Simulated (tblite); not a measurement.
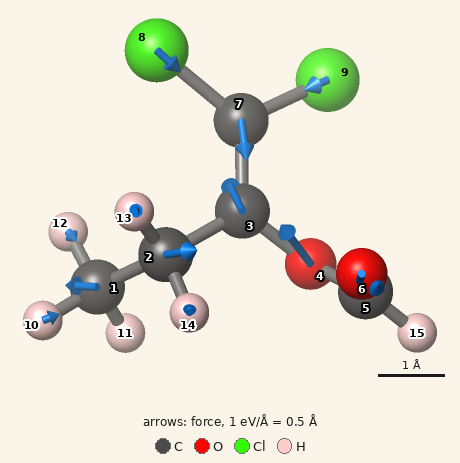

Starting geometry of C5H6Cl2O2 (charge +1, multiplicity 2) with the computed forces as blue arrows. A ball-and-stick model, seen at a tilt.

Level of theory: GFN2-xTB geometry optimisation, gas phase in tblite. 

### Is this structure relaxed? If not, where do the atoms go?

It isn't relaxed: the largest force vector, on O6, is 2.88 eV/Å. The final displacements have little in common with the starting forces (cosine between the two patterns 0.16). The energy falls by 54.2 kJ/mol in 156 geometry steps. O6 moves most after the best rigid fit: 1.52 Å. Largest moves by element: O 1.52 Å, H 0.88 Å, C 0.57 Å, Cl 0.41 Å. Some distances before and after: C3–C7 1.453 → 1.400 Å, C3–O4 1.395 → 1.346 Å, C5–O6 1.215 → 1.183 Å, C7–Cl8 1.718 → 1.686 Å. Among the angles between lasting bonds that change: C3–O4–C5 112.1° → 123.1°, H13–C2–H14 105.1° → 109.3°, C2–C3–O4 118.5° → 121.7°. Among other motions, groups turn about C3–O4 by about 40°, C2–C3 by about 30°. The run took 1.4 s on 1 thread of Arm Neoverse V1, with other jobs on the host.
